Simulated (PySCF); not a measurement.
# C2H4ClF: NMR shielding calculation

The run: NMR shielding calculation of C2H4ClF (Ethane, 1-chloro-2-fluoro-), SMILES FCCCl. Method and program: GIAO KT2/pcSseg-1 NMR shielding, non-relativistic, gas phase (PySCF 2.14.0).

The geometry comes from this level: GFN2-xTB, MD frame at 8700 fs, 350 K. Figures and captions count atoms from 1; the log counts them from 0 in places.

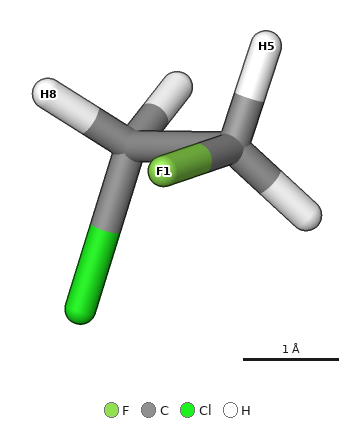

Figure 1. The input geometry (stick view, seen at a tilt; atoms are numbered from 1 in the order of the input).

Input file:
```
{"job": {"kind": "nmr", "xc": "KT2", "basis": "pcSseg-1", "pop": false}, "charge": 0, "multiplicity": 1}
F      1.487835    -0.490863    -3.777267
C      0.286801     0.125830    -3.444435
C      0.133006    -0.107541    -1.893319
Cl    -0.385463    -1.839385    -1.544830
H      0.487392     1.227447    -3.567500
H     -0.617032    -0.235135    -3.925189
H     -0.482540     0.720102    -1.626952
H      1.080492     0.061744    -1.402013
```

The first line tells a small driver script what to run in PySCF; the rest is the geometry in Å.

Machine: 1 CPU thread, shared host.

Command:
```bash
OMP_NUM_THREADS=1 python <driver script> task.json out
```

Output:
```
coarse grid: 7368 points
cycle   1  E = -644.5183057077  dE =  1.890e-01  |g| = 6.208e-01  |ddm| = 2.304e+00
cycle   2  E = -644.3642805203  dE =  1.540e-01  |g| = 1.161e+00  |ddm| = 1.372e+00
cycle   3  E = -644.5778927003  dE = -2.136e-01  |g| = 1.093e-01  |ddm| = 9.755e-01
cycle   4  E = -644.5802799904  dE = -2.387e-03  |g| = 3.333e-02  |ddm| = 1.135e-01
cycle   5  E = -644.5805145235  dE = -2.345e-04  |g| = 1.311e-02  |ddm| = 3.511e-02
cycle   6  E = -644.5805513747  dE = -3.685e-05  |g| = 4.020e-03  |ddm| = 1.447e-02
cycle   7  E = -644.5805555694  dE = -4.195e-06  |g| = 7.145e-04  |ddm| = 4.479e-03
final grid: 67256 points
cycle   8  E = -644.6338975253  dE = -7.754e-05  |g| = 2.990e-02  |ddm| = 3.400e-02
cycle   9  E = -644.6335148160  dE =  3.827e-04  |g| = 5.307e-02  |ddm| = 5.363e-02
cycle  10  E = -644.6340345565  dE = -5.197e-04  |g| = 4.095e-03  |ddm| = 3.834e-02
cycle  11  E = -644.6340375629  dE = -3.006e-06  |g| = 8.617e-04  |ddm| = 3.594e-03
cycle  12  E = -644.6340377478  dE = -1.849e-07  |g| = 1.628e-04  |ddm| = 9.232e-04
cycle  13  E = -644.6340377539  dE = -6.092e-09  |g| = 4.278e-05  |ddm| = 1.431e-04
cycle  14  E = -644.6340377543  dE = -4.059e-10  |g| = 1.369e-05  |ddm| = 5.680e-05
```

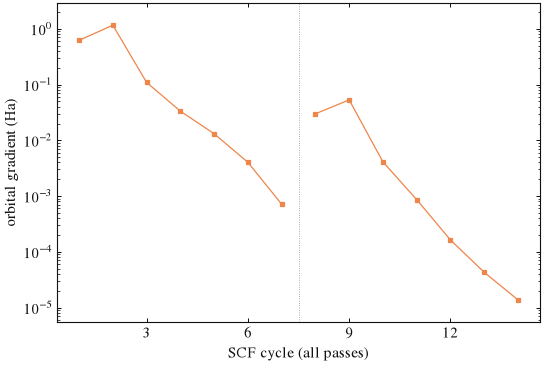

Figure 2. Convergence of the self-consistent field: orbital gradient against the SCF cycle. The dotted line marks the change from a coarse to the final integration grid. The first 7 cycles use a coarse grid, the final grid takes over at cycle 8, and the field converges after 14 cycles in all.

```
converged SCF energy = -644.6340377543

GIAO shielding tensors (ppm)
atom      isotropic    diamagn.    paramagn.     s11        s22        s33       span
  0 F      368.415     469.891    -101.476    322.451    378.810    403.985     81.534
  1 C       88.511     250.394    -161.883     60.845     76.832    127.857     67.012
  2 C      120.082     246.256    -126.173     90.491    116.006    153.750     63.258
  3 Cl     804.285    1148.954    -344.668    577.836    751.074   1083.946    506.111
  4 H       25.866      27.409      -1.542     21.491     26.070     30.039      8.548
  5 H       26.712      27.669      -0.957     22.794     27.155     30.186      7.392
  6 H       28.509      33.012      -4.503     23.736     28.107     33.683      9.947
  7 H       27.691      30.936      -3.246     23.173     25.761     34.139     10.966
```

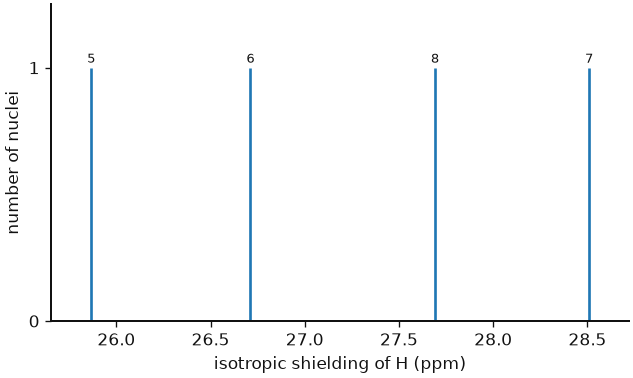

Figure 3. Isotropic shieldings of the hydrogen nuclei in this fixed geometry, labelled by atom number; shielding grows to the right, so chemical shift grows to the left. The least shielded is H5 (25.9 ppm), the most shielded H7 (28.5 ppm).

Results in brief:

- outcome: converged
- total energy: −644.634038 hartree
- HOMO: −7.22 eV
- LUMO: −1.06 eV
- dipole moment: 2.66 D
- isotropic shielding, F: 368.4 ppm
- isotropic shielding, C: 88.5 to 120.1 ppm
- isotropic shielding, Cl: 804.3 ppm
- isotropic shielding, H: 25.9 to 28.5 ppm
- wall time: 6.2 s
- peak memory: 0.39 GiB

Hardware used: one thread of Intel Xeon at 2.6 GHz. The machine was shared with other jobs.
